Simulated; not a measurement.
Molecular dynamics of CH₇BO (part 1 of 3)

The run: molecular dynamics of CH₇BO. Method and program: RKS revPBE/def2-mTZVP.

It belongs to a series of runs on one base structure; here: dynamics from the highest image of the converged band.

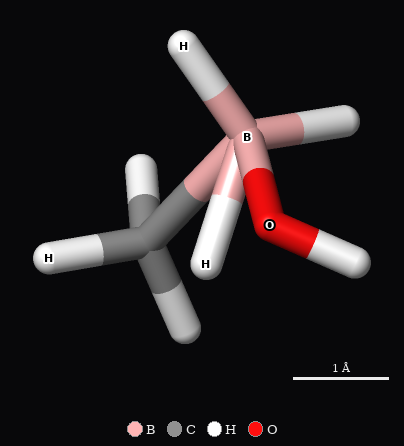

Fig. 1: The input geometry (stick view, seen at a tilt). Bond lengths as drawn: B–C 1.80 Å, B–H 1.20 to 1.44 Å, B–O 1.61 Å, C–H 1.10 Å and H–O 0.98 Å.

**The input**
```yaml
crystal:
  periodic: [false, false, false]
  atoms:
    - { symbol: B, position_ang: [0.004645, -0.316009, 0.149] }
    - { symbol: C, position_ang: [-0.015847, -0.008295, 1.917327] }
    - { symbol: H, position_ang: [-0.916989, -0.198105, 2.523146] }
    - { symbol: H, position_ang: [0.887566, -0.225057, 2.506283] }
    - { symbol: H, position_ang: [-0.010252, 1.07558, 1.720349] }
    - { symbol: H, position_ang: [1.061709, 0.07974, -0.266445] }
    - { symbol: H, position_ang: [-1.018882, 0.123748, -0.314705] }
    - { symbol: O, position_ang: [-0.003194, -1.928206, 0.180103] }
    - { symbol: H, position_ang: [-0.907806, -2.230715, -0.025925] }
    - { symbol: H, position_ang: [-0.071852, -1.239082, 1.247566] }
basis:
  gaussian: { orbitals: def2-mTZVP }
hamiltonian:
  xc: revpbe
md:
  timestep: 0.5
  n_steps: 200
  ensemble: nve
  temperature: 300.0
  initial_velocities: maxwell_boltzmann
  seed: 7585
```

Launch command:
```bash
dft run input.yaml --threads 1 --pin off --max-ram 2048MiB --backend cpu --events-out ev --progress --plain --runs-dir out
```

**Log**
```
Engine: dft, aarch64-unknown-linux-gnu
Functional definition: revPBE
  parameter kappa = 1.245
  parameter beta = 0.06672455060314922
  exchange = pbe_x(kappa = kappa, mu = beta*pi^2/3)
  correlation = pbe_c(beta = beta)
818 factors; their error is unknown
mean field evaluation 1: about -3863.6605 eV, gradient 6.8e1 eV
mean field evaluation 2: about -3847.2094 eV, gradient 1.1e2 eV
mean field evaluation 4: about -3873.0513 eV, gradient 9.4e0 eV
mean field evaluation 8: about -3873.2364 eV, gradient 9.2e-2 eV
mean field evaluation 16: about -3873.1938 eV, gradient 8.2e-5 eV
mean field -3873.19377564 eV, -142.3372459098 hartree, gradient 1.6e-5 eV, S^2 0.000000; 0 other end points of the search recorded, 0 dependent functions left out
the calculation of the forces begins
reference -3873.19382495 eV, -142.3372477217 hartree; 13, 13 occupied and 70, 70 virtual orbitals, 818 factors
md step     0: t =     0.00 fs  T =   300.0 K  F+E_penalty+E_count = -3873.19377564 eV  E_kin = 0.310224 eV  conserved = -3872.88355165 eV  (27 SCF iters)
these checks for a lower state are left out or cut short: starts, cluster_reference, orbital_swaps, neighbouring_geometries, increment
818 factors; their error is unknown
mean field -3873.18585854 eV, -142.3369549617 hartree, gradient 8.5e-6 eV, S^2 0.000000; 0 other end points of the search recorded, 0 dependent functions left out
the calculation of the forces begins
reference -3873.18590784 eV, -142.3369567735 hartree; 13, 13 occupied and 70, 70 virtual orbitals, 818 factors
md step     1: t =     0.50 fs  T =   292.5 K  F+E_penalty+E_count = -3873.18585854 eV  E_kin = 0.302480 eV  conserved = -3872.88337853 eV  (30 SCF iters)
[... from here on the SCF iterations and repeated set-up lines of each step are left out, up to the last step ...]
md step     2: t =     1.00 fs  T =   271.8 K  F+E_penalty+E_count = -3873.16398549 eV  E_kin = 0.281019 eV  conserved = -3872.88296611 eV  (30 SCF iters)
md step     3: t =     1.50 fs  T =   243.8 K  F+E_penalty+E_count = -3873.13453793 eV  E_kin = 0.252088 eV  conserved = -3872.88244947 eV  (30 SCF iters)
md step     4: t =     2.00 fs  T =   216.2 K  F+E_penalty+E_count = -3873.10555579 eV  E_kin = 0.223563 eV  conserved = -3872.88199248 eV  (30 SCF iters)
md step     5: t =     2.50 fs  T =   195.8 K  F+E_penalty+E_count = -3873.08418501 eV  E_kin = 0.202459 eV  conserved = -3872.88172605 eV  (30 SCF iters)
md step     6: t =     3.00 fs  T =   186.6 K  F+E_penalty+E_count = -3873.07463441 eV  E_kin = 0.192934 eV  conserved = -3872.88170028 eV  (31 SCF iters)
md step     7: t =     3.50 fs  T =   189.0 K  F+E_penalty+E_count = -3873.07736951 eV  E_kin = 0.195490 eV  conserved = -3872.88187978 eV  (31 SCF iters)
md step     8: t =     4.00 fs  T =   200.6 K  F+E_penalty+E_count = -3873.08962610 eV  E_kin = 0.207447 eV  conserved = -3872.88217909 eV  (31 SCF iters)
md step     9: t =     4.50 fs  T =   216.8 K  F+E_penalty+E_count = -3873.10672763 eV  E_kin = 0.224222 eV  conserved = -3872.88250572 eV  (31 SCF iters)
md step    10: t =     5.00 fs  T =   232.8 K  F+E_penalty+E_count = -3873.12355517 eV  E_kin = 0.240771 eV  conserved = -3872.88278426 eV  (31 SCF iters)
md step    11: t =     5.50 fs  T =   244.5 K  F+E_penalty+E_count = -3873.13577992 eV  E_kin = 0.252821 eV  conserved = -3872.88295884 eV  (31 SCF iters)
md step    12: t =     6.00 fs  T =   249.3 K  F+E_penalty+E_count = -3873.14077912 eV  E_kin = 0.257788 eV  conserved = -3872.88299083 eV  (31 SCF iters)
md step    13: t =     6.50 fs  T =   247.0 K  F+E_penalty+E_count = -3873.13825021 eV  E_kin = 0.255387 eV  conserved = -3872.88286357 eV  (31 SCF iters)
md step    14: t =     7.00 fs  T =   239.7 K  F+E_penalty+E_count = -3873.13043322 eV  E_kin = 0.247834 eV  conserved = -3872.88259905 eV  (31 SCF iters)
md step    15: t =     7.50 fs  T =   231.5 K  F+E_penalty+E_count = -3873.12171175 eV  E_kin = 0.239441 eV  conserved = -3872.88227057 eV  (31 SCF iters)
md step    16: t =     8.00 fs  T =   227.7 K  F+E_penalty+E_count = -3873.11744295 eV  E_kin = 0.235456 eV  conserved = -3872.88198742 eV  (31 SCF iters)
md step    17: t =     8.50 fs  T =   232.5 K  F+E_penalty+E_count = -3873.12227587 eV  E_kin = 0.240431 eV  conserved = -3872.88184498 eV  (49 SCF iters)
md step    18: t =     9.00 fs  T =   248.4 K  F+E_penalty+E_count = -3873.13870690 eV  E_kin = 0.256838 eV  conserved = -3872.88186901 eV  (31 SCF iters)
md step    19: t =     9.50 fs  T =   275.3 K  F+E_penalty+E_count = -3873.16666908 eV  E_kin = 0.284664 eV  conserved = -3872.88200547 eV  (31 SCF iters)
md step    20: t =    10.00 fs  T =   311.5 K  F+E_penalty+E_count = -3873.20428616 eV  E_kin = 0.322113 eV  conserved = -3872.88217304 eV  (31 SCF iters)
md step    21: t =    10.50 fs  T =   354.6 K  F+E_penalty+E_count = -3873.24904140 eV  E_kin = 0.366710 eV  conserved = -3872.88233140 eV  (31 SCF iters)
md step    22: t =    11.00 fs  T =   402.2 K  F+E_penalty+E_count = -3873.29839912 eV  E_kin = 0.415901 eV  conserved = -3872.88249837 eV  (31 SCF iters)
md step    23: t =    11.50 fs  T =   451.5 K  F+E_penalty+E_count = -3873.34963478 eV  E_kin = 0.466932 eV  conserved = -3872.88270258 eV  (31 SCF iters)
md step    24: t =    12.00 fs  T =   499.6 K  F+E_penalty+E_count = -3873.39952718 eV  E_kin = 0.516601 eV  conserved = -3872.88292639 eV  (31 SCF iters)
md step    25: t =    12.50 fs  T =   543.1 K  F+E_penalty+E_count = -3873.44470772 eV  E_kin = 0.561609 eV  conserved = -3872.88309824 eV  (31 SCF iters)
md step    26: t =    13.00 fs  T =   579.9 K  F+E_penalty+E_count = -3873.48276065 eV  E_kin = 0.599622 eV  conserved = -3872.88313904 eV  (30 SCF iters)
md step    27: t =    13.50 fs  T =   609.6 K  F+E_penalty+E_count = -3873.51340672 eV  E_kin = 0.630392 eV  conserved = -3872.88301505 eV  (30 SCF iters)
md step    28: t =    14.00 fs  T =   634.6 K  F+E_penalty+E_count = -3873.53898536 eV  E_kin = 0.656226 eV  conserved = -3872.88275943 eV  (29 SCF iters)
md step    29: t =    14.50 fs  T =   659.0 K  F+E_penalty+E_count = -3873.56390715 eV  E_kin = 0.681450 eV  conserved = -3872.88245734 eV  (29 SCF iters)
md step    30: t =    15.00 fs  T =   687.6 K  F+E_penalty+E_count = -3873.59328902 eV  E_kin = 0.711075 eV  conserved = -3872.88221410 eV  (29 SCF iters)
md step    31: t =    15.50 fs  T =   724.5 K  F+E_penalty+E_count = -3873.63126663 eV  E_kin = 0.749144 eV  conserved = -3872.88212235 eV  (29 SCF iters)
md step    32: t =    16.00 fs  T =   771.0 K  F+E_penalty+E_count = -3873.67951446 eV  E_kin = 0.797281 eV  conserved = -3872.88223346 eV  (28 SCF iters)
md step    33: t =    16.50 fs  T =   825.7 K  F+E_penalty+E_count = -3873.73642488 eV  E_kin = 0.853886 eV  conserved = -3872.88253839 eV  (29 SCF iters)
md step    34: t =    17.00 fs  T =   884.2 K  F+E_penalty+E_count = -3873.79725237 eV  E_kin = 0.914291 eV  conserved = -3872.88296126 eV  (29 SCF iters)
md step    35: t =    17.50 fs  T =   939.9 K  F+E_penalty+E_count = -3873.85530817 eV  E_kin = 0.971935 eV  conserved = -3872.88337340 eV  (29 SCF iters)
md step    36: t =    18.00 fs  T =   986.7 K  F+E_penalty+E_count = -3873.90396550 eV  E_kin = 1.020333 eV  conserved = -3872.88363259 eV  (29 SCF iters)
md step    37: t =    18.50 fs  T =  1020.4 K  F+E_penalty+E_count = -3873.93885995 eV  E_kin = 1.055219 eV  conserved = -3872.88364057 eV  (29 SCF iters)
md step    38: t =    19.00 fs  T =  1040.5 K  F+E_penalty+E_count = -3873.95939786 eV  E_kin = 1.075998 eV  conserved = -3872.88339955 eV  (29 SCF iters)
md step    39: t =    19.50 fs  T =  1049.9 K  F+E_penalty+E_count = -3873.96873419 eV  E_kin = 1.085702 eV  conserved = -3872.88303211 eV  (29 SCF iters)
md step    40: t =    20.00 fs  T =  1053.3 K  F+E_penalty+E_count = -3873.97196194 eV  E_kin = 1.089230 eV  conserved = -3872.88273215 eV  (29 SCF iters)
md step    41: t =    20.50 fs  T =  1054.7 K  F+E_penalty+E_count = -3873.97326214 eV  E_kin = 1.090603 eV  conserved = -3872.88265882 eV  (29 SCF iters)
md step    42: t =    21.00 fs  T =  1054.8 K  F+E_penalty+E_count = -3873.97357553 eV  E_kin = 1.090736 eV  conserved = -3872.88283984 eV  (29 SCF iters)
md step    43: t =    21.50 fs  T =  1051.2 K  F+E_penalty+E_count = -3873.97020191 eV  E_kin = 1.087044 eV  conserved = -3872.88315803 eV  (29 SCF iters)
md step    44: t =    22.00 fs  T =  1039.7 K  F+E_penalty+E_count = -3873.95852116 eV  E_kin = 1.075090 eV  conserved = -3872.88343145 eV  (29 SCF iters)
md step    45: t =    22.50 fs  T =  1016.5 K  F+E_penalty+E_count = -3873.93468055 eV  E_kin = 1.051160 eV  conserved = -3872.88352103 eV  (29 SCF iters)
md step    46: t =    23.00 fs  T =   980.9 K  F+E_penalty+E_count = -3873.89767006 eV  E_kin = 1.014279 eV  conserved = -3872.88339132 eV  (29 SCF iters)
md step    47: t =    23.50 fs  T =   934.9 K  F+E_penalty+E_count = -3873.84986018 eV  E_kin = 0.966757 eV  conserved = -3872.88310276 eV  (29 SCF iters)
md step    48: t =    24.00 fs  T =   883.2 K  F+E_penalty+E_count = -3873.79607918 eV  E_kin = 0.913316 eV  conserved = -3872.88276321 eV  (29 SCF iters)
md step    49: t =    24.50 fs  T =   831.1 K  F+E_penalty+E_count = -3873.74193036 eV  E_kin = 0.859452 eV  conserved = -3872.88247881 eV  (29 SCF iters)
md step    50: t =    25.00 fs  T =   783.1 K  F+E_penalty+E_count = -3873.69210542 eV  E_kin = 0.809782 eV  conserved = -3872.88232326 eV  (29 SCF iters)
md step    51: t =    25.50 fs  T =   741.6 K  F+E_penalty+E_count = -3873.64919613 eV  E_kin = 0.766871 eV  conserved = -3872.88232528 eV  (46 SCF iters)
md step    52: t =    26.00 fs  T =   706.7 K  F+E_penalty+E_count = -3873.61322609 eV  E_kin = 0.730759 eV  conserved = -3872.88246723 eV  (29 SCF iters)
md step    53: t =    26.50 fs  T =   676.2 K  F+E_penalty+E_count = -3873.58194007 eV  E_kin = 0.699251 eV  conserved = -3872.88268931 eV  (29 SCF iters)
md step    54: t =    27.00 fs  T =   646.8 K  F+E_penalty+E_count = -3873.55177553 eV  E_kin = 0.668873 eV  conserved = -3872.88290221 eV  (29 SCF iters)
md step    55: t =    27.50 fs  T =   615.3 K  F+E_penalty+E_count = -3873.51930423 eV  E_kin = 0.636294 eV  conserved = -3872.88301032 eV  (29 SCF iters)
md step    56: t =    28.00 fs  T =   580.0 K  F+E_penalty+E_count = -3873.48274112 eV  E_kin = 0.599791 eV  conserved = -3872.88295050 eV  (29 SCF iters)
md step    57: t =    28.50 fs  T =   541.7 K  F+E_penalty+E_count = -3873.44292708 eV  E_kin = 0.560199 eV  conserved = -3872.88272798 eV  (28 SCF iters)
md step    58: t =    29.00 fs  T =   503.7 K  F+E_penalty+E_count = -3873.40324956 eV  E_kin = 0.520827 eV  conserved = -3872.88242299 eV  (29 SCF iters)
md step    59: t =    29.50 fs  T =   470.2 K  F+E_penalty+E_count = -3873.36842355 eV  E_kin = 0.486273 eV  conserved = -3872.88215060 eV  (29 SCF iters)
md step    60: t =    30.00 fs  T =   445.6 K  F+E_penalty+E_count = -3873.34274658 eV  E_kin = 0.460752 eV  conserved = -3872.88199455 eV  (29 SCF iters)
md step    61: t =    30.50 fs  T =   432.1 K  F+E_penalty+E_count = -3873.32879876 eV  E_kin = 0.446830 eV  conserved = -3872.88196912 eV  (29 SCF iters)
md step    62: t =    31.00 fs  T =   430.4 K  F+E_penalty+E_count = -3873.32715415 eV  E_kin = 0.445115 eV  conserved = -3872.88203910 eV  (28 SCF iters)
md step    63: t =    31.50 fs  T =   439.7 K  F+E_penalty+E_count = -3873.33684428 eV  E_kin = 0.454677 eV  conserved = -3872.88216711 eV  (29 SCF iters)
md step    64: t =    32.00 fs  T =   458.0 K  F+E_penalty+E_count = -3873.35591231 eV  E_kin = 0.473578 eV  conserved = -3872.88233426 eV  (29 SCF iters)
md step    65: t =    32.50 fs  T =   482.8 K  F+E_penalty+E_count = -3873.38174265 eV  E_kin = 0.499219 eV  conserved = -3872.88252331 eV  (29 SCF iters)
md step    66: t =    33.00 fs  T =   511.2 K  F+E_penalty+E_count = -3873.41136568 eV  E_kin = 0.528665 eV  conserved = -3872.88270115 eV  (29 SCF iters)
md step    67: t =    33.50 fs  T =   540.7 K  F+E_penalty+E_count = -3873.44196371 eV  E_kin = 0.559134 eV  conserved = -3872.88282940 eV  (28 SCF iters)
md step    68: t =    34.00 fs  T =   569.1 K  F+E_penalty+E_count = -3873.47143598 eV  E_kin = 0.588546 eV  conserved = -3872.88288977 eV  (29 SCF iters)
md step    69: t =    34.50 fs  T =   595.5 K  F+E_penalty+E_count = -3873.49867780 eV  E_kin = 0.615783 eV  conserved = -3872.88289447 eV  (29 SCF iters)
md step    70: t =    35.00 fs  T =   619.4 K  F+E_penalty+E_count = -3873.52342798 eV  E_kin = 0.640556 eV  conserved = -3872.88287195 eV  (30 SCF iters)
md step    71: t =    35.50 fs  T =   641.2 K  F+E_penalty+E_count = -3873.54588136 eV  E_kin = 0.663039 eV  conserved = -3872.88284234 eV  (30 SCF iters)
md step    72: t =    36.00 fs  T =   661.1 K  F+E_penalty+E_count = -3873.56641864 eV  E_kin = 0.683617 eV  conserved = -3872.88280190 eV  (30 SCF iters)
md step    73: t =    36.50 fs  T =   679.8 K  F+E_penalty+E_count = -3873.58567487 eV  E_kin = 0.702947 eV  conserved = -3872.88272825 eV  (30 SCF iters)
md step    74: t =    37.00 fs  T =   698.4 K  F+E_penalty+E_count = -3873.60485063 eV  E_kin = 0.722243 eV  conserved = -3872.88260784 eV  (30 SCF iters)
md step    75: t =    37.50 fs  T =   718.9 K  F+E_penalty+E_count = -3873.62585414 eV  E_kin = 0.743385 eV  conserved = -3872.88246872 eV  (30 SCF iters)
md step    76: t =    38.00 fs  T =   743.1 K  F+E_penalty+E_count = -3873.65080159 eV  E_kin = 0.768410 eV  conserved = -3872.88239120 eV  (30 SCF iters)
md step    77: t =    38.50 fs  T =   772.0 K  F+E_penalty+E_count = -3873.68076058 eV  E_kin = 0.798288 eV  conserved = -3872.88247247 eV  (30 SCF iters)
md step    78: t =    39.00 fs  T =   804.1 K  F+E_penalty+E_count = -3873.71429298 eV  E_kin = 0.831535 eV  conserved = -3872.88275768 eV  (30 SCF iters)
md step    79: t =    39.50 fs  T =   835.2 K  F+E_penalty+E_count = -3873.74682623 eV  E_kin = 0.863640 eV  conserved = -3872.88318605 eV  (30 SCF iters)
md step    80: t =    40.00 fs  T =   858.8 K  F+E_penalty+E_count = -3873.77162994 eV  E_kin = 0.888029 eV  conserved = -3872.88360084 eV  (30 SCF iters)
md step    81: t =    40.50 fs  T =   868.8 K  F+E_penalty+E_count = -3873.78222832 eV  E_kin = 0.898405 eV  conserved = -3872.88382294 eV  (30 SCF iters)
md step    82: t =    41.00 fs  T =   862.0 K  F+E_penalty+E_count = -3873.77514201 eV  E_kin = 0.891403 eV  conserved = -3872.88373922 eV  (30 SCF iters)
md step    83: t =    41.50 fs  T =   839.6 K  F+E_penalty+E_count = -3873.75161812 eV  E_kin = 0.868261 eV  conserved = -3872.88335671 eV  (47 SCF iters)
md step    84: t =    42.00 fs  T =   807.2 K  F+E_penalty+E_count = -3873.71751423 eV  E_kin = 0.834711 eV  conserved = -3872.88280361 eV  (30 SCF iters)
md step    85: t =    42.50 fs  T =   772.7 K  F+E_penalty+E_count = -3873.68131600 eV  E_kin = 0.799033 eV  conserved = -3872.88228266 eV  (30 SCF iters)
md step    86: t =    43.00 fs  T =   743.7 K  F+E_penalty+E_count = -3873.65102214 eV  E_kin = 0.769032 eV  conserved = -3872.88198973 eV  (30 SCF iters)
md step    87: t =    43.50 fs  T =   724.4 K  F+E_penalty+E_count = -3873.63114973 eV  E_kin = 0.749122 eV  conserved = -3872.88202771 eV  (30 SCF iters)
md step    88: t =    44.00 fs  T =   714.5 K  F+E_penalty+E_count = -3873.62115837 eV  E_kin = 0.738799 eV  conserved = -3872.88235983 eV  (29 SCF iters)
md step    89: t =    44.50 fs  T =   709.0 K  F+E_penalty+E_count = -3873.61598764 eV  E_kin = 0.733156 eV  conserved = -3872.88283144 eV  (29 SCF iters)
md step    90: t =    45.00 fs  T =   701.3 K  F+E_penalty+E_count = -3873.60839729 eV  E_kin = 0.725154 eV  conserved = -3872.88324318 eV  (29 SCF iters)
md step    91: t =    45.50 fs  T =   685.2 K  F+E_penalty+E_count = -3873.59202349 eV  E_kin = 0.708592 eV  conserved = -3872.88343146 eV  (30 SCF iters)
md step    92: t =    46.00 fs  T =   658.2 K  F+E_penalty+E_count = -3873.56391820 eV  E_kin = 0.680594 eV  conserved = -3872.88332401 eV  (30 SCF iters)
md step    93: t =    46.50 fs  T =   621.6 K  F+E_penalty+E_count = -3873.52569312 eV  E_kin = 0.642733 eV  conserved = -3872.88295977 eV  (30 SCF iters)
md step    94: t =    47.00 fs  T =   580.7 K  F+E_penalty+E_count = -3873.48293032 eV  E_kin = 0.600456 eV  conserved = -3872.88247394 eV  (30 SCF iters)
md step    95: t =    47.50 fs  T =   542.6 K  F+E_penalty+E_count = -3873.44310704 eV  E_kin = 0.561064 eV  conserved = -3872.88204323 eV  (30 SCF iters)
md step    96: t =    48.00 fs  T =   513.6 K  F+E_penalty+E_count = -3873.41289002 eV  E_kin = 0.531084 eV  conserved = -3872.88180599 eV  (29 SCF iters)
md step    97: t =    48.50 fs  T =   497.3 K  F+E_penalty+E_count = -3873.39601449 eV  E_kin = 0.514215 eV  conserved = -3872.88179917 eV  (30 SCF iters)
md step    98: t =    49.00 fs  T =   493.9 K  F+E_penalty+E_count = -3873.39268955 eV  E_kin = 0.510733 eV  conserved = -3872.88195681 eV  (30 SCF iters)
md step    99: t =    49.50 fs  T =   501.3 K  F+E_penalty+E_count = -3873.40056183 eV  E_kin = 0.518393 eV  conserved = -3872.88216889 eV  (30 SCF iters)
md step   100: t =    50.00 fs  T =   516.4 K  F+E_penalty+E_count = -3873.41637380 eV  E_kin = 0.534022 eV  conserved = -3872.88235172 eV  (30 SCF iters)
md step   101: t =    50.50 fs  T =   536.5 K  F+E_penalty+E_count = -3873.43727186 eV  E_kin = 0.554794 eV  conserved = -3872.88247832 eV  (30 SCF iters)
md step   102: t =    51.00 fs  T =   559.6 K  F+E_penalty+E_count = -3873.46127847 eV  E_kin = 0.578716 eV  conserved = -3872.88256266 eV  (30 SCF iters)
md step   103: t =    51.50 fs  T =   584.6 K  F+E_penalty+E_count = -3873.48712492 eV  E_kin = 0.604499 eV  conserved = -3872.88262594 eV  (30 SCF iters)
md step   104: t =    52.00 fs  T =   610.4 K  F+E_penalty+E_count = -3873.51392661 eV  E_kin = 0.631250 eV  conserved = -3872.88267615 eV  (30 SCF iters)
md step   105: t =    52.50 fs  T =   636.6 K  F+E_penalty+E_count = -3873.54102282 eV  E_kin = 0.658313 eV  conserved = -3872.88270970 eV  (31 SCF iters)
md step   106: t =    53.00 fs  T =   662.7 K  F+E_penalty+E_count = -3873.56797762 eV  E_kin = 0.685250 eV  conserved = -3872.88272757 eV  (31 SCF iters)
```

Timing: the revPBE/def2-mTZVP dynamics run behind this (10 atoms in its input) took 6.7 min of wall time on one thread of Arm Neoverse V1, with a peak memory of 0.13 GiB. The host was shared, so the time is rough. The program was a development build.
